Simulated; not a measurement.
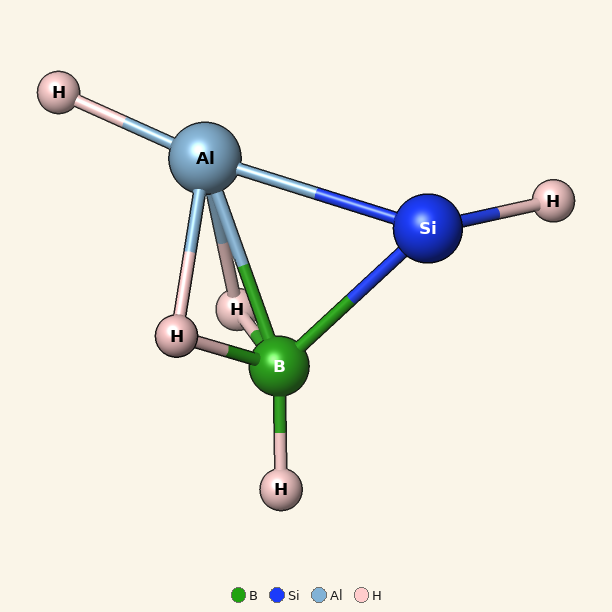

Rendered structure (ball-and-stick style). Every bond is drawn as one stick, whatever its order.

The species is neutral and a spin doublet. The computed structure is the end point of a PBE0-D4/def2-TZVP optimisation. No frequency run is at hand to confirm it as a minimum.

Identify the structure.

Formula AlBH5Si. The point group is C1. It is an open-shell species. Coordination, clear cases only: 1 Si trigonal pyramidal.

Timing: the PBE0-D4/def2-TZVP run behind this (8 atoms in its input) took 25 s (wall time) on 2 threads of Arm Neoverse V2. The host was shared with other jobs. The program was a development build.
